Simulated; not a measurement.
## Geometry relaxation, with input and output: Ga32AlP32 (part 1 of 3)

Ga32AlP32 (defect cell, 65 atoms in the cell), computed with DFT, PBEsol, PAW, plane waves.

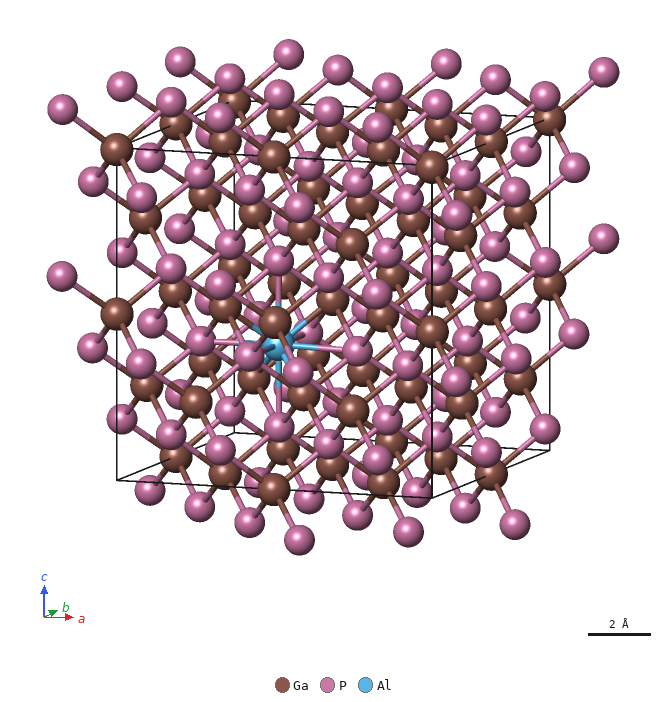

Fig. 1: The starting structure (ball-and-stick view of the cell of the calculation, seen slightly off an axis; bonded neighbours outside the cell are drawn too). An atom can appear more than once, as a periodic image. Near neighbours in the periodic cell (some may lie outside the picture): Ga has 4 P at 2.28 to 2.43 Å; Ga has 1 Al at 2.33 to 2.38 Å and 4 P at 2.30 to 2.39 Å; P has 4 Ga at 2.28 to 2.43 Å; P has 1 Al at 2.68 to 2.74 Å and 4 Ga at 2.29 to 2.43 Å; Al has 4 Ga at 2.33 to 2.38 Å and 6 P at 2.68 to 2.74 Å.

**Input file**
```yaml
crystal:
  lattice:
    - [10.876976, 0.000000, 0.000000]
    - [0.000000, 10.876976, 0.000000]
    - [0.000000, 0.000000, 10.876976]
  atoms:
    - { symbol: Ga, position: [0.001165, 0.997379, 0.995236] }
    - { symbol: Ga, position: [0.000117, 0.001722, 0.499712] }
    - { symbol: Ga, position: [0.001356, 0.500861, 0.000495] }
    - { symbol: Ga, position: [0.999712, 0.498760, 0.497279] }
    - { symbol: Ga, position: [0.497621, 0.002470, 0.998657] }
    - { symbol: Ga, position: [0.502237, 0.000461, 0.501399] }
    - { symbol: Ga, position: [0.498000, 0.500586, 0.002920] }
    - { symbol: Ga, position: [0.498440, 0.500416, 0.499029], spin: 0.091 }
    - { symbol: Ga, position: [0.250979, 0.249311, 0.998287] }
    - { symbol: Ga, position: [0.250476, 0.251373, 0.498807], spin: 0.091 }
    - { symbol: Ga, position: [0.248964, 0.748268, 0.000999] }
    - { symbol: Ga, position: [0.251168, 0.751140, 0.499650] }
    - { symbol: Ga, position: [0.753401, 0.249580, 0.998008] }
    - { symbol: Ga, position: [0.751115, 0.248427, 0.499392] }
    - { symbol: Ga, position: [0.749508, 0.749133, 0.998701] }
    - { symbol: Ga, position: [0.749801, 0.750430, 0.501429] }
    - { symbol: Ga, position: [0.251314, 0.999939, 0.248725] }
    - { symbol: Ga, position: [0.252323, 0.995923, 0.749576] }
    - { symbol: Ga, position: [0.249441, 0.498270, 0.249792], spin: 0.091 }
    - { symbol: Ga, position: [0.252917, 0.499183, 0.746803] }
    - { symbol: Ga, position: [0.749116, 0.998825, 0.248573] }
    - { symbol: Ga, position: [0.747079, 0.000310, 0.749323] }
    - { symbol: Ga, position: [0.748492, 0.497359, 0.249502] }
    - { symbol: Ga, position: [0.753576, 0.501805, 0.749864] }
    - { symbol: Ga, position: [0.001857, 0.250507, 0.250049] }
    - { symbol: Ga, position: [0.998032, 0.248844, 0.753914] }
    - { symbol: Ga, position: [0.000960, 0.748622, 0.251450] }
    - { symbol: Ga, position: [0.999561, 0.751179, 0.749746] }
    - { symbol: Ga, position: [0.499990, 0.250404, 0.248581], spin: 0.091 }
    - { symbol: Ga, position: [0.500751, 0.249040, 0.747012] }
    - { symbol: Ga, position: [0.501524, 0.752317, 0.249217] }
    - { symbol: Ga, position: [0.498978, 0.749939, 0.751951] }
    - { symbol: P, position: [0.126086, 0.124626, 0.126089] }
    - { symbol: P, position: [0.124769, 0.127272, 0.624925] }
    - { symbol: P, position: [0.126211, 0.623444, 0.125344] }
    - { symbol: P, position: [0.125837, 0.626902, 0.625796] }
    - { symbol: P, position: [0.626142, 0.124016, 0.124307] }
    - { symbol: P, position: [0.625507, 0.124903, 0.624917] }
    - { symbol: P, position: [0.625758, 0.625159, 0.124493] }
    - { symbol: P, position: [0.625697, 0.625808, 0.627274] }
    - { symbol: P, position: [0.374702, 0.376752, 0.126015], spin: 0.091 }
    - { symbol: P, position: [0.374225, 0.374267, 0.626257], spin: 0.091 }
    - { symbol: P, position: [0.374849, 0.876126, 0.128232] }
    - { symbol: P, position: [0.376146, 0.874014, 0.625806] }
    - { symbol: P, position: [0.876997, 0.374661, 0.123816] }
    - { symbol: P, position: [0.877007, 0.375661, 0.624197] }
    - { symbol: P, position: [0.874503, 0.876214, 0.125977] }
    - { symbol: P, position: [0.872980, 0.874742, 0.624557] }
    - { symbol: P, position: [0.372694, 0.127713, 0.374606], spin: 0.091 }
    - { symbol: P, position: [0.375757, 0.122653, 0.875557] }
    - { symbol: P, position: [0.373892, 0.622728, 0.373930], spin: 0.091 }
    - { symbol: P, position: [0.375796, 0.627767, 0.874420] }
    - { symbol: P, position: [0.876565, 0.124637, 0.373786] }
    - { symbol: P, position: [0.878444, 0.125876, 0.873669] }
    - { symbol: P, position: [0.879044, 0.626607, 0.376337] }
    - { symbol: P, position: [0.873397, 0.622189, 0.874109] }
    - { symbol: P, position: [0.127007, 0.375808, 0.371429], spin: 0.091 }
    - { symbol: P, position: [0.123828, 0.373806, 0.873460] }
    - { symbol: P, position: [0.123480, 0.876122, 0.374600] }
    - { symbol: P, position: [0.125519, 0.875313, 0.874788] }
    - { symbol: P, position: [0.623416, 0.376102, 0.367932], spin: 0.091 }
    - { symbol: P, position: [0.623934, 0.375402, 0.874484] }
    - { symbol: P, position: [0.623119, 0.872581, 0.376713] }
    - { symbol: P, position: [0.625302, 0.877398, 0.871252] }
    - { symbol: Al, position: [0.373008, 0.375461, 0.374751], spin: 0.091 }
  symmetry: { detect: false }
kpoints:
  mp_grid: { grid: [1, 1, 1], shift: [0.25, 0.25, 0.25] }
hamiltonian:
  xc: pbesol
magnetization:
  spin_polarized: true
scf:
  occupations: { method: fermi_dirac, width: 0.01 }
relax:
  f_tol: 0.03
  max_steps: 80
  escape_saddle: false
  adjacent_minimum: "off"
output:
  forces: true
  eigenvalues: true
  populations: true
  write_density: true
  write_potential: true
  elf: true
  volumetric_format: npy
```

Launched with:
```bash
dft run in.yaml --threads 4 --pin off --max-ram 61750MiB --runs-dir r --events-out ev --progress --plain --backend cuda --devices 0, --max-vram 37GiB
```

**Log**
```
Pseudopotentials: kind: paw
Functional definition: PBEsol
  exchange = pbesol_x
  correlation = pbesol_c
Crystal: 65 atoms, lattice volume = 1286.840 Å³
Basis set: ecut = 420 eV, 25269 PW (Γ), exchange–correlation on 150×150×150 points (8 copies of the dense FFT grid, shifted against one another)
Bands: 356, of which v1, the nominal top of the filled ones, is band 290 counted from 1 (289 counted from 0)
Symmetry: 1 space group operations
k-points: 1
Non-local potential: Ga, projectors of the file, l = 0: 2, l = 1: 2, l = 2: 3, l = 3: 1
Non-local potential: P, projectors of the file, l = 0: 2, l = 1: 2, l = 2: 2
Non-local potential: Al, projectors of the file, l = 0: 2, l = 1: 2, l = 2: 1
PAW form: soft (Blöchl's): semilocal exchange-correlation on the pseudo side does not see the compensation charge
PAW frozen core: Ga, regenerated for the run's functional, and the local potential with it (the file was generated under x = pbe(κ = 0.804, μ = 0.2195149727645171), c = pbe(β = 0.06672455060314922))
PAW frozen core: P, regenerated for the run's functional, and the local potential with it (the file was generated under x = pbe(κ = 0.804, μ = 0.2195149727645171), c = pbe(β = 0.06672455060314922))
PAW frozen core: Al, regenerated for the run's functional, and the local potential with it (the file was generated under x = pbe(κ = 0.804, μ = 0.2195149727645171), c = pbe(β = 0.06672455060314922))
PAW one-centre angular grid: Ga, 590 points (default); XC on 64 Gauss nodes
PAW one-centre angular grid: P, 110 points (default); XC on 64 Gauss nodes
PAW one-centre angular grid: Al, 110 points (default); XC on 64 Gauss nodes
Initial density: superposition of atomic densities (chi_scale 0.1, normalization cell, long waves kept (reshape's long-wave potential 0.07 eV rms))
Starting moments: Σ|m| = 1.001 μB on 11 of 65 sites
Initial wavefunctions: pseudopotential atomic-orbital guess
Functional: x = pbesol(κ = 0.804, μ = 0.12345679012345678), c = pbesol(β = 0.046)
SCF iter   1: F=—  HF=-144017.475941 eV  |F-HF|=—  |Δ(HF+E_count)|=         —  Δρ=2.21e-2 (↑2.21e-2 ↓2.21e-2)  dr2=2.99e1  dr2_m=7.11e-2  M=0.680 μB ∫|m|=0.714 μB  β_m=0.30  ethr=3.10e-3  ⟨swp⟩=8.0  Hψ=2924  notcnv=0  defer=2
preconditioner: auto → Resta (q_TF=auto, 2.388 Å⁻¹)  ε∞=4.5  [insulator: Δε(μ)=0.033 eV  Ē_g=13.310 eV  σ=0.010 eV  W_gap=0.68  n_scr=304 (ndim 8)  ℏωp=24.9 eV  f_vac=0.000  D(μ)=26.86/eV (n_scr^D=170)  ε∞_Penn≈4.5]
spin=Collinear: Resta preconditioning applied to the charge; magnetization (m = ρ↑ − ρ↓) channel mixes plain (no charge-response kernel on spin).
SCF iter   2: F=—  HF=-144012.245738 eV  |F-HF|=—  |Δ(HF+E_count)|=    5.23e0  Δρ=1.60e-2 (↑1.58e-2 ↓1.60e-2)  dr2=1.34e1  dr2_m=3.64e-2  M=0.727 μB ∫|m|=0.766 μB  β_m=0.30  ethr=3.10e-3  ⟨swp⟩=2.0  Hψ=840  notcnv=0  defer=112
SCF iter   3: F=—  HF=-144009.039419 eV  |F-HF|=—  |Δ(HF+E_count)|=    3.21e0  Δρ=5.06e-3 (↑4.70e-3 ↓5.06e-3)  dr2=1.08e0  dr2_m=1.90e-2  M=0.697 μB ∫|m|=0.745 μB  β_m=0.30  ethr=2.31e-3  ⟨swp⟩=3.0  Hψ=898  notcnv=0  defer=112
SCF iter   4: F=—  HF=-144008.883681 eV  |F-HF|=—  |Δ(HF+E_count)|=   1.56e-1  Δρ=1.82e-3 (↑1.82e-3 ↓1.77e-3)  dr2=1.32e-1  dr2_m=9.52e-3  M=0.766 μB ∫|m|=0.818 μB  β_m=0.30  ethr=1.87e-4  ⟨swp⟩=3.0  Hψ=1430  notcnv=0  defer=114
SCF iter   5: F=—  HF=-144008.871834 eV  |F-HF|=—  |Δ(HF+E_count)|=   1.18e-2  Δρ=1.07e-3 (↑1.07e-3 ↓1.05e-3)  dr2=4.39e-2  dr2_m=4.95e-3  M=0.806 μB ∫|m|=0.865 μB  β_m=0.30  ethr=2.28e-5  ⟨swp⟩=4.0  Hψ=1201  notcnv=0  defer=114
SCF iter   6: F=—  HF=-144008.879385 eV  |F-HF|=—  |Δ(HF+E_count)|=   7.55e-3  Δρ=6.52e-4 (↑6.24e-4 ↓6.52e-4)  dr2=1.05e-2  dr2_m=2.61e-3  M=0.839 μB ∫|m|=0.906 μB  β_m=0.30  ethr=7.58e-6  ⟨swp⟩=2.0  Hψ=1156  notcnv=0  defer=114
SCF iter   7: F=—  HF=-144008.883365 eV  |F-HF|=—  |Δ(HF+E_count)|=   3.98e-3  Δρ=3.99e-4 (↑3.99e-4 ↓3.59e-4)  dr2=1.44e-3  dr2_m=1.41e-3  M=0.864 μB ∫|m|=0.937 μB  β_m=0.30  ethr=1.82e-6  ⟨swp⟩=2.0  Hψ=875  notcnv=0  defer=114
SCF iter   8: F=—  HF=-144008.884556 eV  |F-HF|=—  |Δ(HF+E_count)|=   1.19e-3  Δρ=2.94e-4 (↑2.94e-4 ↓2.45e-4)  dr2=2.06e-4  dr2_m=7.79e-4  M=0.884 μB ∫|m|=0.965 μB  β_m=0.30  ethr=2.48e-7  ⟨swp⟩=3.0  Hψ=1022  notcnv=0  defer=114
SCF iter   9: F=—  HF=-144008.885102 eV  |F-HF|=—  |Δ(HF+E_count)|=   5.47e-4  Δρ=2.08e-4 (↑2.08e-4 ↓1.84e-4)  dr2=4.01e-5  dr2_m=4.40e-4  M=0.899 μB ∫|m|=0.987 μB  β_m=0.30  ethr=3.56e-8  ⟨swp⟩=2.0  Hψ=1170  notcnv=0  defer=114
SCF iter  10: F=—  HF=-144008.885325 eV  |F-HF|=—  |Δ(HF+E_count)|=   2.22e-4  Δρ=1.53e-4 (↑1.53e-4 ↓1.42e-4)  dr2=9.78e-6  dr2_m=2.54e-4  M=0.911 μB ∫|m|=1.004 μB  β_m=0.30  ethr=3.89e-9  ⟨swp⟩=21.0  Hψ=7977  notcnv=0
SCF iter  11: F=—  HF=-144008.885482 eV  |F-HF|=—  |Δ(HF+E_count)|=   1.57e-4  Δρ=1.13e-4 (↑1.12e-4 ↓1.13e-4)  dr2=1.33e-6  dr2_m=1.50e-4  M=0.920 μB ∫|m|=1.017 μB  β_m=0.30  ethr=1.69e-9  ⟨swp⟩=14.0  Hψ=6615  notcnv=0
SCF iter  12: F=—  HF=-144008.885591 eV  |F-HF|=—  |Δ(HF+E_count)|=   1.09e-4  Δρ=8.81e-5 (↑8.69e-5 ↓8.81e-5)  dr2=3.40e-7  dr2_m=9.03e-5  M=0.927 μB ∫|m|=1.028 μB  β_m=0.30  ethr=2.29e-10  ⟨swp⟩=13.5  Hψ=6430  notcnv=0
Mixer restart at iter 12: flushing history
spin-set hold released at iteration 12 (site moments contracting): the magnetisation degrees of freedom join the quasi-Newton model from the next iteration; the mixer history was flushed
SCF iter  13: F=—  HF=-144008.885665 eV  |F-HF|=—  |Δ(HF+E_count)|=   7.36e-5  Δρ=6.89e-5 (↑6.82e-5 ↓6.89e-5)  dr2=2.98e-7  dr2_m=5.54e-5  M=0.932 μB ∫|m|=1.037 μB  β_m=0.65  ethr=5.86e-11  ⟨swp⟩=13.0  Hψ=6361  notcnv=0
SCF iter  14: F=—  HF=-144008.885808 eV  |F-HF|=—  |Δ(HF+E_count)|=   1.43e-4  Δρ=1.15e-5 (↑1.15e-5 ↓1.09e-5)  dr2=1.85e-7  dr2_m=1.46e-6  M=0.949 μB ∫|m|=1.067 μB  β_m=0.82  ethr=5.14e-11  ⟨swp⟩=16.0  Hψ=7277  notcnv=0
SCF iter  15: F=-144008.885812 eV  HF=-144008.885812 eV  |F-HF|=4.77e-7  |Δ(HF+E_count)|=   4.50e-6  Δρ=3.81e-6 (↑3.81e-6 ↓2.89e-6)  dr2=5.92e-7  dr2_m=1.06e-7  M=0.951 μB ∫|m|=1.071 μB  ethr=3.19e-11  ⟨swp⟩=12.0  Hψ=6201  notcnv=0
SCF 1 converged in 15 iterations: F = -144008.885812 eV  dr2 = 5.92e-7
  greatest PAW one-centre occupation: 0.994 electrons in one spin orbital (limit 2), on the Ga atom at site 7 (counted from 0), in its partial waves of l = 2
relax step   1: F+E_penalty+E_count = -144008.88581187 eV  Δ(F+E_penalty+E_count) = +0.000e0 eV  max|allowed force component| = 1.627e0 eV/Å  Δτ_max = 0.0000 Å  (15 SCF iters, dr2 threshold 2.25e-5 eV, accepted)
Initial density: handed on by an earlier stage of this run
Starting moments: Σ|m| = 1.001 μB on 11 of 65 sites; this step starts from the density that it was given
Initial wavefunctions: those handed on with the density
iter 1 solved again at ethr=4.04e-5 eV; its pass at ethr=3.10e-3 eV (dr2=2.34e-1 eV) is discarded
SCF iter   1: F=—  HF=-144010.116210 eV  |F-HF|=—  |Δ(HF+E_count)|=         —  Δρ=2.97e-3 (↑2.22e-3 ↓2.97e-3)  dr2=2.28e-1  dr2_m=8.47e-3  M=0.931 μB ∫|m|=1.058 μB  β_m=0.30  ethr=4.04e-5  ⟨swp⟩=2.0  Hψ=2425  notcnv=0  defer=112
preconditioner: auto → Resta (q_TF=auto, 2.388 Å⁻¹)  ε∞=4.2  [insulator: Δε(μ)=0.067 eV  Ē_g=13.837 eV  σ=0.010 eV  W_gap=0.93  n_scr=304 (ndim 8)  ℏωp=24.9 eV  f_vac=0.003  D(μ)=6.63/eV (n_scr^D=18)  ε∞_Penn≈4.2]
spin=Collinear: Resta preconditioning applied to the charge; magnetization (m = ρ↑ − ρ↓) channel mixes plain (no charge-response kernel on spin).
SCF iter   2: F=—  HF=-144010.092304 eV  |F-HF|=—  |Δ(HF+E_count)|=   2.39e-2  Δρ=2.08e-3 (↑1.57e-3 ↓2.08e-3)  dr2=9.26e-2  dr2_m=4.19e-3  M=0.932 μB ∫|m|=1.058 μB  β_m=0.59  ethr=3.93e-5  ⟨swp⟩=3.0  Hψ=626  notcnv=0  defer=112
relax step   2: F+E_penalty+E_count = -144010.07787565 eV  Δ(F+E_penalty+E_count) = -1.192e0 eV  max|allowed force component| = 7.586e-1 eV/Å  Δτ_max = 0.1258 Å  (6 SCF iters, dr2 threshold 1.00e-4 eV, accepted)
preconditioner: auto → Resta (q_TF=auto, 2.388 Å⁻¹)  ε∞=4.2  [insulator: Δε(μ)=0.062 eV  Ē_g=13.824 eV  σ=0.010 eV  W_gap=0.91  n_scr=304 (ndim 8)  ℏωp=24.9 eV  f_vac=0.003  D(μ)=8.83/eV (n_scr^D=26)  ε∞_Penn≈4.2]
spin=Collinear: Resta preconditioning applied to the charge; magnetization (m = ρ↑ − ρ↓) channel mixes plain (no charge-response kernel on spin).
relax step   3: F+E_penalty+E_count = -144010.32301349 eV  Δ(F+E_penalty+E_count) = -2.451e-1 eV  max|allowed force component| = 2.494e-1 eV/Å  Δτ_max = 0.1898 Å  (7 SCF iters, dr2 threshold 3.60e-5 eV, accepted)
preconditioner: auto → Resta (q_TF=auto, 2.388 Å⁻¹)  ε∞=4.2  [insulator: Δε(μ)=0.054 eV  Ē_g=13.822 eV  σ=0.010 eV  W_gap=0.87  n_scr=304 (ndim 8)  ℏωp=24.9 eV  f_vac=0.002  D(μ)=15.28/eV (n_scr^D=80)  ε∞_Penn≈4.2]
spin=Collinear: Resta preconditioning applied to the charge; magnetization (m = ρ↑ − ρ↓) channel mixes plain (no charge-response kernel on spin).
```

Timing: the PBEsol relaxation behind this (65 atoms in its input) needed 20 s of wall time on one NVIDIA H100 GPU, with 4 threads of AMD EPYC 7R13. The host was shared, so the time is rough. The program was a development build.
